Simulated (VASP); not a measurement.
# Bands of InSe bilayer along high-symmetry lines

InSe bilayer, a = 4.038 Å in the plane. The bands below were calculated in VASP with the PBE functional (a plane-wave cutoff of 350 eV and 9 × 9 × 1 k-points). Dots are the computed points. Zero is the top of the valence band.

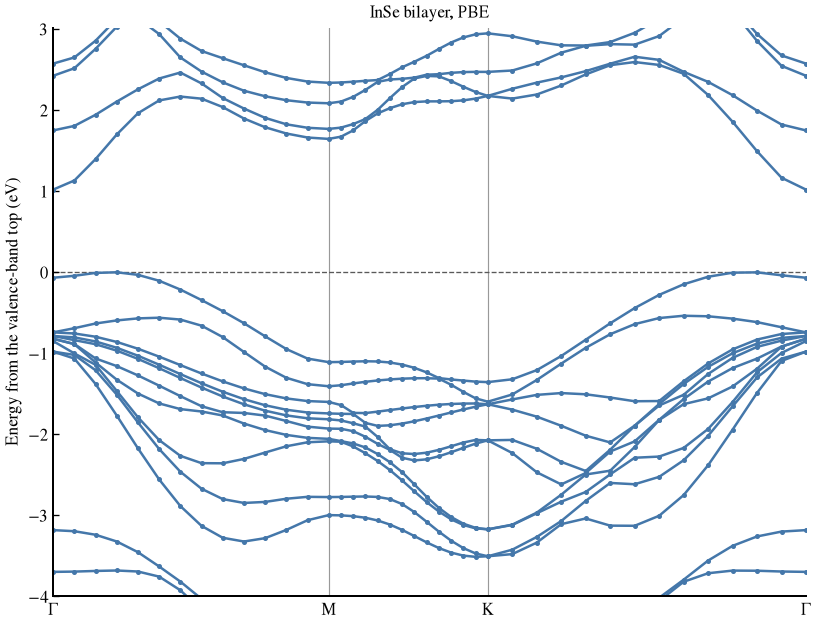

## Questions

1. Where on the path does the valence band peak?
2. Where does the lowest empty state lie?
3. Is the gap on this path direct, and how large is it?

## Answers

1. Between Γ and M (about 23 % of the way from Γ). Another maximum, between Γ and K (about 15 % of the way from Γ), lies only 1 meV lower.
2. At Γ.
3. Indirect, 1.02 eV; the smallest vertical gap is 1.09 eV.

PBE as a rule gives too small a gap, so the measured one is probably larger. Spin–orbit coupling is left out.

Cost of the run (VASP, SCF and bands, PBE+D3(BJ), InSe, 8 atoms, k-mesh 9×9×1, cutoff 350 eV): 84 s of wall time on 4 MPI ranks of AMD EPYC 7R43 (Zen 3), shared host.
